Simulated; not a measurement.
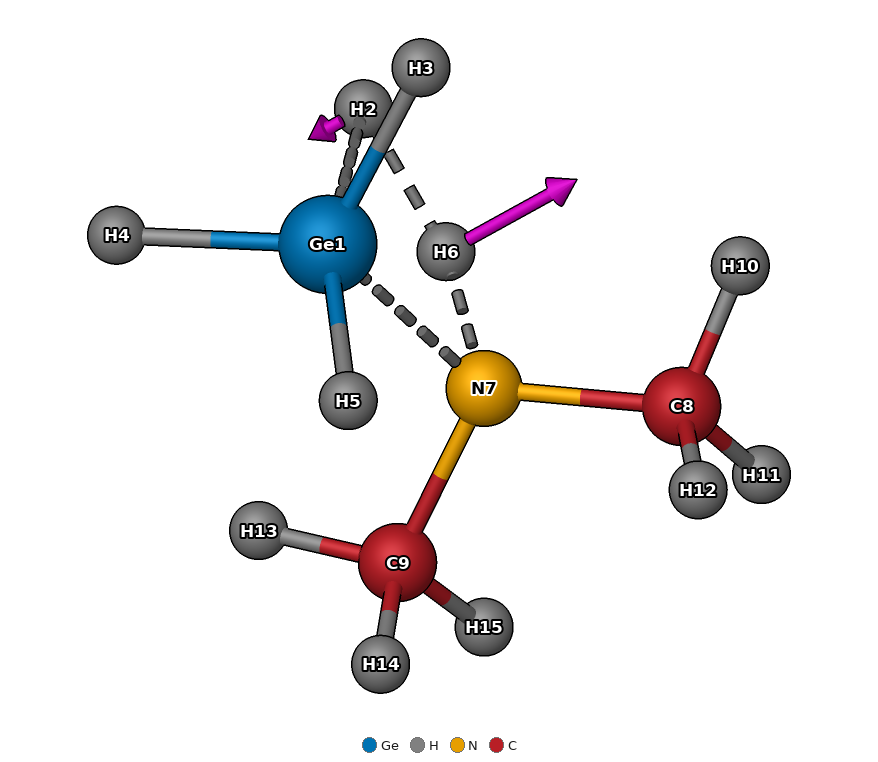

The arrows show one normal mode. Broken sticks mark bonds that form or break. Harmonic vibrations computed with RKS PBE0-D4/def2-TZVP at a stationary point of the same level. It is a saddle point of order 1.

Estimate its harmonic wavenumber.

1560 cm⁻¹; it is mode 29 of 39 counted from the lowest.

A run of the PBE0-D4/def2-TZVP vibrational analysis behind this (15 atoms in its input) took 2.6 min of wall time on 8 threads of Arm Neoverse V2. The host was shared, so the time is rough. The program was a development build.
